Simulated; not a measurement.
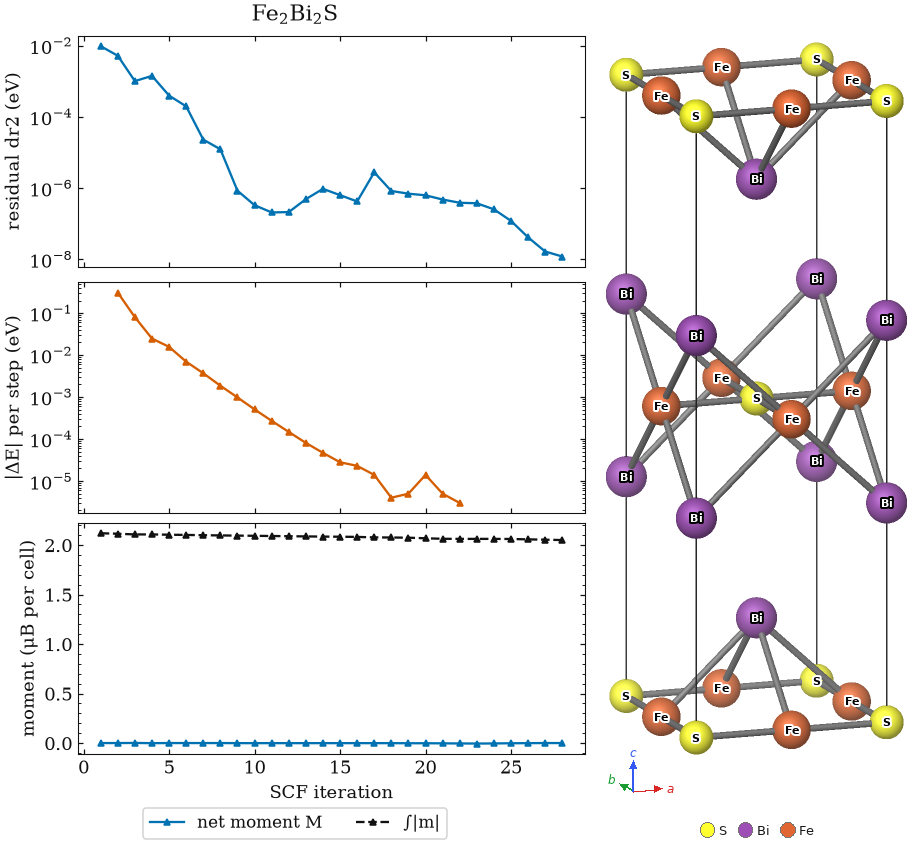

Beside the plot: the structure in its conventional cell.

The plot shows the SCF iterations of a calculation: density residual dr2, step-to-step change of the Harris–Foulkes energy, magnetic moments. The run starts from the density of an earlier run. Energy differences below 3 × 10⁻⁶ eV aren't drawn. dr2 is the charge part; the magnetisation has a residual of its own.

The run: Fe2Bi2S (I4/mmm, 5 atoms in the cell), by the program, DFT, PAW plane waves, r2SCAN; cutoff 500 eV, 6×6×6 k-mesh, Fermi–Dirac smearing of 0.1 eV, collinear spins.

How did this run end?

Answer. The run converged; it took 28 iterations. The residual falls unevenly and jumps up by a factor of two or more twice on the way down. The program keeps the magnetisation out of the quasi-Newton mixer until iteration 15 and then restarts the mixer with it. From the first spectrum the program read the system as a metal and chose the Kerker preconditioner.

Read the residual at the first and at the last step drawn.

Answer. It starts near 0.01 and ends near 10⁻⁸ eV.

How do the moments develop?

Answer. The net moment stays near 0.00 μB per cell. ∫|m| ends at 2.0 μB, so the local moments cancel.

Timing: the run behind this (5 atoms in its input) needed 13 min of wall time on one thread (processor not recorded). The program was a development build.
